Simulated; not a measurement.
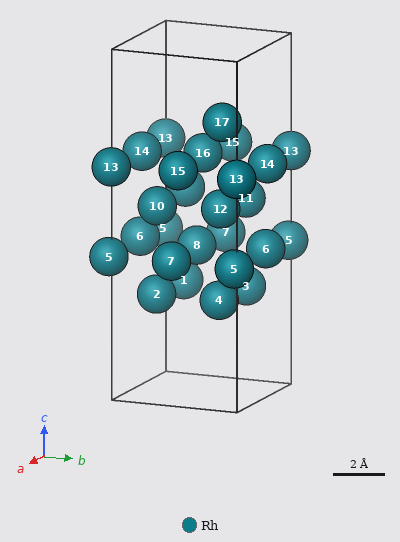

Figure 1. The starting structure (spheres-only view of the cell of the calculation, with the vacuum cut short, seen slightly off an axis; atoms are numbered from 1 in the order of the input). An atom can appear more than once, as a periodic image.

## Molecular dynamics, with input and output: Rh (part 1 of 5)

The run: molecular dynamics of Rh (slab, 17 atoms in the cell). Method and program: DFT LDA, scalar-relativistic, plane waves, PAW, no spin polarisation.

The input holds or restrains some coordinates. It belongs to a series of runs on one base structure; here: dynamics from the last frame of the run before. Figures and captions count atoms from 1; the log counts them from 0 in places.

### Input
```yaml
accuracy: low
crystal:
  lattice:
    - [5.374012, 0.0, 0.0]
    - [0.0, 5.374012, 0.0]
    - [0.0, 0.0, 18.7]
  atoms:
    - { symbol: Rh, position: [0.25, 0.25, 0.0534759] }
    - { symbol: Rh, position: [0.75, 0.25, 0.0534759] }
    - { symbol: Rh, position: [0.25, 0.75, 0.0534759] }
    - { symbol: Rh, position: [0.75, 0.75, 0.0534759] }
    - { symbol: Rh, position: [-0.02723691, -0.03340112, 0.14067885] }
    - { symbol: Rh, position: [0.50144453, 0.01255891, 0.15656474] }
    - { symbol: Rh, position: [0.01020785, 0.48152228, 0.14703985] }
    - { symbol: Rh, position: [0.4990701, 0.46140714, 0.14930384] }
    - { symbol: Rh, position: [0.23802857, 0.25871832, 0.25283565] }
    - { symbol: Rh, position: [0.76727566, 0.26306558, 0.24542432] }
    - { symbol: Rh, position: [0.24143089, 0.74300953, 0.24250547] }
    - { symbol: Rh, position: [0.70788542, 0.74337443, 0.24799332] }
    - { symbol: Rh, position: [0.0139783, 0.00350945, 0.33794847] }
    - { symbol: Rh, position: [0.52154993, 0.03598329, 0.34208974] }
    - { symbol: Rh, position: [-0.0196047, 0.52227724, 0.34175131] }
    - { symbol: Rh, position: [0.48185069, 0.50350481, 0.3487427] }
    - { symbol: Rh, position: [0.73079611, 0.76539075, 0.43722521] }
basis:
  ecutwfc: 420.0
kpoints:
  mp_grid: { grid: [3, 3, 1] }
hamiltonian:
  xc: lda
scf:
  occupations: { method: fermi_dirac, width: 0.1 }
  lower_state_search: "off"
md:
  timestep: 3
  n_steps: 200
  ensemble: nvt_langevin
  temperature: 2400.0
  initial_velocities: maxwell_boltzmann
  seed: 531300
  friction: 0.005
  constraints: [{ sites: [0, 1, 2, 3] }]
```

Launched with:
```bash
dft run input.yaml --threads 4 --pin off --max-ram 10240MiB --backend cpu --events-out ev --progress --plain --runs-dir out
```

### Output
```
Warning: md: disabling space-group detection — thermal motion breaks the input geometry's symmetry, so no spatial operation reduces the k-mesh or symmetrises the density; time reversal is kept, so that k and −k are solved as one point where they differ and the mesh holds both, and exact exchange and, on two spinor components, a DFT+U term hold to it where the run has them: on two components no moment then forms, and a state that bears one, which a typed moment (crystal.atoms[].spin; refused beside efield: under a hybrid functional) reaches, can lie lower, under hf by electronvolts; crystal.symmetry.detect: false (a key that needs symmetry detection or time reversal refuses this as the deck is read) with time_reversal: false beside it drops time reversal too
Engine: dft, x86_64-unknown-linux-gnu
Pseudopotentials: kind: paw
Pseudopotential: Rh, paw, valence charge 17, recommended cutoff 420 eV (normal), Rh.paw
Functional definition: SPW92
  exchange = slater_x
  correlation = pw_c
Crystal: 17 atoms, lattice volume = 540.056 Å³
Basis set: ecut = 420 eV, 10479 PW (Γ)
Bands: 174, of which v1, the nominal top of the filled ones, is band 145 counted from 1 (144 counted from 0)
Symmetry: 1 space group operations
k-points: 5 of 9 (time reversal used)
Non-local potential: Rh, projectors of the file, l = 0: 3, l = 1: 2, l = 2: 2, l = 3: 1
PAW form: soft (Blöchl's): semilocal exchange-correlation on the pseudo side does not see the compensation charge
PAW frozen core: Rh, regenerated for the run's functional, and the local potential with it (the file was generated under x = pbe(κ = 0.804, μ = 0.2195149727645171), c = pbe(β = 0.06672455060314922))
PAW one-centre angular grid: Rh, 590 points (default); XC on 64 Gauss nodes
Initial density: superposition of atomic densities (neutral atoms: chi_scale 0, normalization atom), corrected by the library's trained network
Initial wavefunctions: pseudopotential atomic-orbital guess
Functional: x = slater, c = lda
SCF iter   1: F=—  HF=-106723.584825 eV  |F-HF|=—  |Δ(HF+E_count)|=         —  Δρ=2.03e-2  dr2=1.68e1  ethr=1.77e-3  ⟨swp⟩=8.0  Hψ=4060  notcnv=0  defer=24
preconditioner: auto → LDOS  [metal: Δε(μ)=0.023 eV  Ē_g=5.423 eV  σ=0.100 eV  W_gap=0.06  n_scr=130 (ndim 8)  ℏωp=19.8 eV  f_vac=0.504  D(μ)=31.19/eV (n_scr^D=294)  β→1.0]
SCF iter   2: F=—  HF=-106723.354254 eV  |F-HF|=—  |Δ(HF+E_count)|=   2.31e-1  Δρ=9.55e-3  dr2=3.91e-1  ethr=1.77e-3  ⟨swp⟩=2.2  Hψ=1061  notcnv=0  defer=28
SCF iter   3: F=—  HF=-106723.311080 eV  |F-HF|=—  |Δ(HF+E_count)|=   4.32e-2  Δρ=4.11e-3  dr2=1.36e-1  ethr=1.35e-4  ⟨swp⟩=3.0  Hψ=2035  notcnv=0  defer=28
SCF iter   4: F=—  HF=-106723.298756 eV  |F-HF|=—  |Δ(HF+E_count)|=   1.23e-2  Δρ=1.60e-3  dr2=3.22e-2  ethr=4.71e-5  ⟨swp⟩=2.2  Hψ=1229  notcnv=0  defer=28
SCF iter   5: F=—  HF=-106723.298137 eV  |F-HF|=—  |Δ(HF+E_count)|=   6.19e-4  Δρ=6.79e-4  dr2=6.63e-3  ethr=1.11e-5  ⟨swp⟩=2.4  Hψ=1268  notcnv=0  defer=28
SCF iter   6: F=—  HF=-106723.297735 eV  |F-HF|=—  |Δ(HF+E_count)|=   4.02e-4  Δρ=2.18e-4  dr2=4.72e-4  ethr=2.30e-6  ⟨swp⟩=2.0  Hψ=1243  notcnv=0  defer=28
SCF iter   7: F=—  HF=-106723.297734 eV  |F-HF|=—  |Δ(HF+E_count)|=   5.10e-7  Δρ=9.08e-5  dr2=6.27e-5  ethr=1.63e-7  ⟨swp⟩=2.0  Hψ=1231  notcnv=0  defer=28
SCF iter   8: F=—  HF=-106723.297810 eV  |F-HF|=—  |Δ(HF+E_count)|=   7.59e-5  Δρ=3.67e-5  dr2=1.13e-5  ethr=2.17e-8  ⟨swp⟩=2.4  Hψ=1441  notcnv=0  defer=28
SCF iter   9: F=—  HF=-106723.297670 eV  |F-HF|=—  |Δ(HF+E_count)|=   1.40e-4  Δρ=1.31e-5  dr2=1.62e-6  ethr=3.92e-9  ⟨swp⟩=2.2  Hψ=1321  notcnv=0  defer=28
SCF iter  10: F=—  HF=-106723.297670 eV  |F-HF|=—  |Δ(HF+E_count)|=   1.84e-7  Δρ=7.09e-6  dr2=3.57e-7  ethr=5.59e-10  ⟨swp⟩=2.0  Hψ=1218  notcnv=0  defer=28
SCF iter  11: F=—  HF=-106723.297670 eV  |F-HF|=—  |Δ(HF+E_count)|=   5.98e-7  Δρ=1.96e-6  dr2=5.82e-8  ethr=1.24e-10  ⟨swp⟩=2.4  Hψ=1224  notcnv=0  defer=28
SCF iter  12: F=-106723.297670 eV  HF=-106723.297670 eV  |F-HF|=3.38e-9  |Δ(HF+E_count)|=   2.40e-8  Δρ=7.98e-7  dr2=4.58e-9  ethr=5.88e-12  ⟨swp⟩=5.0  Hψ=2894  notcnv=0
SCF 1 converged in 12 iterations: F = -106723.297670 eV  dr2 = 4.58e-9
  greatest PAW one-centre occupation: 1.000 electrons in one spin orbital (limit 2), on the Rh atom at site 8 (counted from 0), in its partial waves of l = 0
md step     0: t =     0.00 fs  T =  2400.0 K  F+E_penalty+E_count = -106723.29767045 eV  E_kin = 4.032912 eV  (12 SCF iters)
Initial density: handed on by an earlier stage of this run
Initial wavefunctions: those handed on with the density
iter 1 solved again at ethr=2.89e-5 eV; its pass at ethr=3.10e-3 eV (dr2=8.36e-2 eV) is discarded
SCF iter   1: F=—  HF=-106723.297554 eV  |F-HF|=—  |Δ(HF+E_count)|=         —  Δρ=3.69e-3  dr2=8.23e-2  ethr=2.89e-5  ⟨swp⟩=2.2  Hψ=3966  notcnv=0
preconditioner: auto → LDOS  [metal: Δε(μ)=0.038 eV  Ē_g=5.447 eV  σ=0.100 eV  W_gap=0.09  n_scr=130 (ndim 8)  ℏωp=19.8 eV  f_vac=0.504  D(μ)=31.25/eV (n_scr^D=294)  β→1.0]
SCF iter   2: F=—  HF=-106723.295089 eV  |F-HF|=—  |Δ(HF+E_count)|=   2.47e-3  Δρ=1.76e-3  dr2=1.52e-2  ethr=2.85e-5  ⟨swp⟩=2.6  Hψ=1389  notcnv=0
SCF iter   3: F=—  HF=-106723.292353 eV  |F-HF|=—  |Δ(HF+E_count)|=   2.74e-3  Δρ=7.40e-4  dr2=2.98e-3  ethr=5.26e-6  ⟨swp⟩=2.0  Hψ=1549  notcnv=0
SCF iter   4: F=—  HF=-106723.291790 eV  |F-HF|=—  |Δ(HF+E_count)|=   5.63e-4  Δρ=2.41e-4  dr2=4.81e-4  ethr=1.03e-6  ⟨swp⟩=3.2  Hψ=1576  notcnv=0
SCF iter   5: F=—  HF=-106723.291759 eV  |F-HF|=—  |Δ(HF+E_count)|=   3.12e-5  Δρ=8.85e-5  dr2=8.84e-5  ethr=1.66e-7  ⟨swp⟩=2.2  Hψ=1221  notcnv=0
SCF iter   6: F=—  HF=-106723.291757 eV  |F-HF|=—  |Δ(HF+E_count)|=   2.30e-6  Δρ=3.31e-5  dr2=1.17e-5  ethr=3.06e-8  ⟨swp⟩=2.0  Hψ=1022  notcnv=0
SCF iter   7: F=—  HF=-106723.291604 eV  |F-HF|=—  |Δ(HF+E_count)|=   1.52e-4  Δρ=1.20e-5  dr2=9.67e-7  ethr=4.04e-9  ⟨swp⟩=2.2  Hψ=1292  notcnv=0
SCF iter   8: F=—  HF=-106723.291605 eV  |F-HF|=—  |Δ(HF+E_count)|=   3.93e-7  Δρ=3.82e-6  dr2=1.48e-7  ethr=3.35e-10  ⟨swp⟩=2.2  Hψ=1277  notcnv=0
SCF iter   9: F=—  HF=-106723.291605 eV  |F-HF|=—  |Δ(HF+E_count)|=   5.69e-8  Δρ=1.68e-6  dr2=2.93e-8  ethr=5.12e-11  ⟨swp⟩=2.0  Hψ=1208  notcnv=0
SCF iter  10: F=-106723.291605 eV  HF=-106723.291605 eV  |F-HF|=2.46e-9  |Δ(HF+E_count)|=   1.02e-8  Δρ=6.33e-7  dr2=4.11e-9  ethr=5.88e-12  ⟨swp⟩=4.4  Hψ=2741  notcnv=0
SCF 2 converged in 10 iterations: F = -106723.291605 eV  dr2 = 4.11e-9
  greatest PAW one-centre occupation: 1.000 electrons in one spin orbital (limit 2), on the Rh atom at site 7 (counted from 0), in its partial waves of l = 0
md step     1: t =     3.00 fs  T =  2397.5 K  F+E_penalty+E_count = -106723.29160472 eV  E_kin = 4.028675 eV  (10 SCF iters)
[... from here on the SCF iterations and repeated set-up lines of each step are left out, up to the last step ...]
md step     2: t =     6.00 fs  T =  2343.5 K  F+E_penalty+E_count = -106723.24804792 eV  E_kin = 3.937936 eV  (10 SCF iters)
md step     3: t =     9.00 fs  T =  2229.8 K  F+E_penalty+E_count = -106723.16289387 eV  E_kin = 3.746978 eV  (10 SCF iters)
md step     4: t =    12.00 fs  T =  2294.0 K  F+E_penalty+E_count = -106723.02793420 eV  E_kin = 3.854767 eV  (10 SCF iters)
md step     5: t =    15.00 fs  T =  2233.9 K  F+E_penalty+E_count = -106722.83988249 eV  E_kin = 3.753743 eV  (8 SCF iters)
md step     6: t =    18.00 fs  T =  2161.8 K  F+E_penalty+E_count = -106722.61812825 eV  E_kin = 3.632626 eV  (8 SCF iters)
md step     7: t =    21.00 fs  T =  1876.5 K  F+E_penalty+E_count = -106722.38038791 eV  E_kin = 3.153261 eV  (8 SCF iters)
md step     8: t =    24.00 fs  T =  1785.2 K  F+E_penalty+E_count = -106722.15427553 eV  E_kin = 2.999754 eV  (8 SCF iters)
md step     9: t =    27.00 fs  T =  1479.8 K  F+E_penalty+E_count = -106721.97085612 eV  E_kin = 2.486547 eV  (8 SCF iters)
md step    10: t =    30.00 fs  T =  1289.0 K  F+E_penalty+E_count = -106721.84127180 eV  E_kin = 2.166011 eV  (9 SCF iters)
md step    11: t =    33.00 fs  T =  1369.9 K  F+E_penalty+E_count = -106721.75901241 eV  E_kin = 2.301933 eV  (8 SCF iters)
md step    12: t =    36.00 fs  T =  1216.7 K  F+E_penalty+E_count = -106721.72219056 eV  E_kin = 2.044536 eV  (7 SCF iters)
md step    13: t =    39.00 fs  T =  1347.6 K  F+E_penalty+E_count = -106721.71904810 eV  E_kin = 2.264500 eV  (7 SCF iters)
md step    14: t =    42.00 fs  T =  1501.1 K  F+E_penalty+E_count = -106721.74329975 eV  E_kin = 2.522450 eV  (8 SCF iters)
md step    15: t =    45.00 fs  T =  1683.1 K  F+E_penalty+E_count = -106721.78423776 eV  E_kin = 2.828217 eV  (8 SCF iters)
md step    16: t =    48.00 fs  T =  1658.6 K  F+E_penalty+E_count = -106721.83526070 eV  E_kin = 2.787066 eV  (7 SCF iters)
md step    17: t =    51.00 fs  T =  1681.8 K  F+E_penalty+E_count = -106721.90829346 eV  E_kin = 2.825985 eV  (7 SCF iters)
md step    18: t =    54.00 fs  T =  1880.0 K  F+E_penalty+E_count = -106721.99764090 eV  E_kin = 3.159196 eV  (7 SCF iters)
md step    19: t =    57.00 fs  T =  1915.1 K  F+E_penalty+E_count = -106722.08041872 eV  E_kin = 3.218126 eV  (8 SCF iters)
md step    20: t =    60.00 fs  T =  1974.1 K  F+E_penalty+E_count = -106722.16871201 eV  E_kin = 3.317165 eV  (10 SCF iters)
md step    21: t =    63.00 fs  T =  1859.7 K  F+E_penalty+E_count = -106722.25957805 eV  E_kin = 3.124971 eV  (8 SCF iters)
md step    22: t =    66.00 fs  T =  1937.4 K  F+E_penalty+E_count = -106722.33810241 eV  E_kin = 3.255638 eV  (8 SCF iters)
md step    23: t =    69.00 fs  T =  1987.7 K  F+E_penalty+E_count = -106722.40575264 eV  E_kin = 3.340157 eV  (8 SCF iters)
md step    24: t =    72.00 fs  T =  2055.4 K  F+E_penalty+E_count = -106722.45063902 eV  E_kin = 3.453932 eV  (8 SCF iters)
md step    25: t =    75.00 fs  T =  2100.8 K  F+E_penalty+E_count = -106722.47234380 eV  E_kin = 3.530201 eV  (8 SCF iters)
md step    26: t =    78.00 fs  T =  2072.3 K  F+E_penalty+E_count = -106722.47677907 eV  E_kin = 3.482306 eV  (7 SCF iters)
md step    27: t =    81.00 fs  T =  2187.0 K  F+E_penalty+E_count = -106722.44187935 eV  E_kin = 3.674940 eV  (8 SCF iters)
md step    28: t =    84.00 fs  T =  2271.3 K  F+E_penalty+E_count = -106722.37844201 eV  E_kin = 3.816670 eV  (7 SCF iters)
md step    29: t =    87.00 fs  T =  2043.1 K  F+E_penalty+E_count = -106722.30374254 eV  E_kin = 3.433147 eV  (7 SCF iters)
md step    30: t =    90.00 fs  T =  2155.6 K  F+E_penalty+E_count = -106722.23278054 eV  E_kin = 3.622239 eV  (10 SCF iters)
md step    31: t =    93.00 fs  T =  1806.1 K  F+E_penalty+E_count = -106722.18934394 eV  E_kin = 3.035006 eV  (8 SCF iters)
md step    32: t =    96.00 fs  T =  1861.7 K  F+E_penalty+E_count = -106722.16943932 eV  E_kin = 3.128310 eV  (8 SCF iters)
md step    33: t =    99.00 fs  T =  1974.8 K  F+E_penalty+E_count = -106722.14436343 eV  E_kin = 3.318336 eV  (8 SCF iters)
md step    34: t =   102.00 fs  T =  2057.2 K  F+E_penalty+E_count = -106722.10945608 eV  E_kin = 3.456956 eV  (8 SCF iters)
md step    35: t =   105.00 fs  T =  2124.3 K  F+E_penalty+E_count = -106722.09583705 eV  E_kin = 3.569705 eV  (8 SCF iters)
md step    36: t =   108.00 fs  T =  1930.7 K  F+E_penalty+E_count = -106722.10585899 eV  E_kin = 3.244259 eV  (7 SCF iters)
md step    37: t =   111.00 fs  T =  1997.5 K  F+E_penalty+E_count = -106722.14219686 eV  E_kin = 3.356508 eV  (8 SCF iters)
md step    38: t =   114.00 fs  T =  1993.5 K  F+E_penalty+E_count = -106722.20169742 eV  E_kin = 3.349829 eV  (8 SCF iters)
md step    39: t =   117.00 fs  T =  1933.9 K  F+E_penalty+E_count = -106722.23434265 eV  E_kin = 3.249669 eV  (8 SCF iters)
md step    40: t =   120.00 fs  T =  1799.6 K  F+E_penalty+E_count = -106722.21285608 eV  E_kin = 3.023984 eV  (10 SCF iters)
md step    41: t =   123.00 fs  T =  1955.0 K  F+E_penalty+E_count = -106722.15501615 eV  E_kin = 3.285118 eV  (8 SCF iters)
md step    42: t =   126.00 fs  T =  2071.7 K  F+E_penalty+E_count = -106722.09616858 eV  E_kin = 3.481215 eV  (8 SCF iters)
md step    43: t =   129.00 fs  T =  2172.9 K  F+E_penalty+E_count = -106722.04434322 eV  E_kin = 3.651343 eV  (8 SCF iters)
md step    44: t =   132.00 fs  T =  2123.8 K  F+E_penalty+E_count = -106721.99275946 eV  E_kin = 3.568793 eV  (8 SCF iters)
md step    45: t =   135.00 fs  T =  2149.6 K  F+E_penalty+E_count = -106721.95791362 eV  E_kin = 3.612217 eV  (7 SCF iters)
md step    46: t =   138.00 fs  T =  2204.6 K  F+E_penalty+E_count = -106721.93859412 eV  E_kin = 3.704527 eV  (8 SCF iters)
md step    47: t =   141.00 fs  T =  2111.9 K  F+E_penalty+E_count = -106721.94115543 eV  E_kin = 3.548804 eV  (7 SCF iters)
md step    48: t =   144.00 fs  T =  2185.3 K  F+E_penalty+E_count = -106721.97089029 eV  E_kin = 3.672144 eV  (8 SCF iters)
md step    49: t =   147.00 fs  T =  2135.8 K  F+E_penalty+E_count = -106722.00619611 eV  E_kin = 3.588920 eV  (8 SCF iters)
md step    50: t =   150.00 fs  T =  2054.8 K  F+E_penalty+E_count = -106722.01798030 eV  E_kin = 3.452806 eV  (10 SCF iters)
md step    51: t =   153.00 fs  T =  2018.3 K  F+E_penalty+E_count = -106721.99472442 eV  E_kin = 3.391455 eV  (7 SCF iters)
md step    52: t =   156.00 fs  T =  1999.2 K  F+E_penalty+E_count = -106721.94753906 eV  E_kin = 3.359332 eV  (7 SCF iters)
md step    53: t =   159.00 fs  T =  1990.4 K  F+E_penalty+E_count = -106721.89960640 eV  E_kin = 3.344562 eV  (8 SCF iters)
md step    54: t =   162.00 fs  T =  1738.6 K  F+E_penalty+E_count = -106721.85098838 eV  E_kin = 2.921475 eV  (7 SCF iters)
md step    55: t =   165.00 fs  T =  1850.5 K  F+E_penalty+E_count = -106721.78639123 eV  E_kin = 3.109513 eV  (7 SCF iters)
md step    56: t =   168.00 fs  T =  1747.1 K  F+E_penalty+E_count = -106721.70803806 eV  E_kin = 2.935825 eV  (7 SCF iters)
md step    57: t =   171.00 fs  T =  1752.7 K  F+E_penalty+E_count = -106721.63050340 eV  E_kin = 2.945168 eV  (8 SCF iters)
md step    58: t =   174.00 fs  T =  1718.8 K  F+E_penalty+E_count = -106721.56147500 eV  E_kin = 2.888230 eV  (8 SCF iters)
md step    59: t =   177.00 fs  T =  1747.9 K  F+E_penalty+E_count = -106721.50613603 eV  E_kin = 2.937186 eV  (8 SCF iters)
md step    60: t =   180.00 fs  T =  1671.9 K  F+E_penalty+E_count = -106721.46195191 eV  E_kin = 2.809496 eV  (10 SCF iters)
md step    61: t =   183.00 fs  T =  1619.8 K  F+E_penalty+E_count = -106721.43708209 eV  E_kin = 2.721868 eV  (8 SCF iters)
md step    62: t =   186.00 fs  T =  1781.1 K  F+E_penalty+E_count = -106721.44298705 eV  E_kin = 2.992986 eV  (8 SCF iters)
md step    63: t =   189.00 fs  T =  1984.0 K  F+E_penalty+E_count = -106721.48712274 eV  E_kin = 3.333957 eV  (8 SCF iters)
md step    64: t =   192.00 fs  T =  1806.7 K  F+E_penalty+E_count = -106721.56816478 eV  E_kin = 3.035920 eV  (8 SCF iters)
md step    65: t =   195.00 fs  T =  1893.8 K  F+E_penalty+E_count = -106721.66106915 eV  E_kin = 3.182333 eV  (7 SCF iters)
md step    66: t =   198.00 fs  T =  1763.0 K  F+E_penalty+E_count = -106721.74807967 eV  E_kin = 2.962455 eV  (8 SCF iters)
md step    67: t =   201.00 fs  T =  1779.6 K  F+E_penalty+E_count = -106721.83557320 eV  E_kin = 2.990378 eV  (7 SCF iters)
md step    68: t =   204.00 fs  T =  1837.9 K  F+E_penalty+E_count = -106721.91038576 eV  E_kin = 3.088454 eV  (8 SCF iters)
md step    69: t =   207.00 fs  T =  2069.4 K  F+E_penalty+E_count = -106721.96143042 eV  E_kin = 3.477356 eV  (8 SCF iters)
md step    70: t =   210.00 fs  T =  1976.1 K  F+E_penalty+E_count = -106721.98127540 eV  E_kin = 3.320535 eV  (10 SCF iters)
md step    71: t =   213.00 fs  T =  1972.3 K  F+E_penalty+E_count = -106721.96785895 eV  E_kin = 3.314142 eV  (8 SCF iters)
md step    72: t =   216.00 fs  T =  2043.1 K  F+E_penalty+E_count = -106721.92334697 eV  E_kin = 3.433223 eV  (7 SCF iters)
md step    73: t =   219.00 fs  T =  2146.1 K  F+E_penalty+E_count = -106721.84211944 eV  E_kin = 3.606279 eV  (8 SCF iters)
```

Timing: the LDA dynamics run behind this (17 atoms in its input) took 35 min (wall time) on 4 threads of AMD EPYC 7B13 (Zen 3), with a peak memory of 2.2 GiB. The host was shared, and the program was a development build.
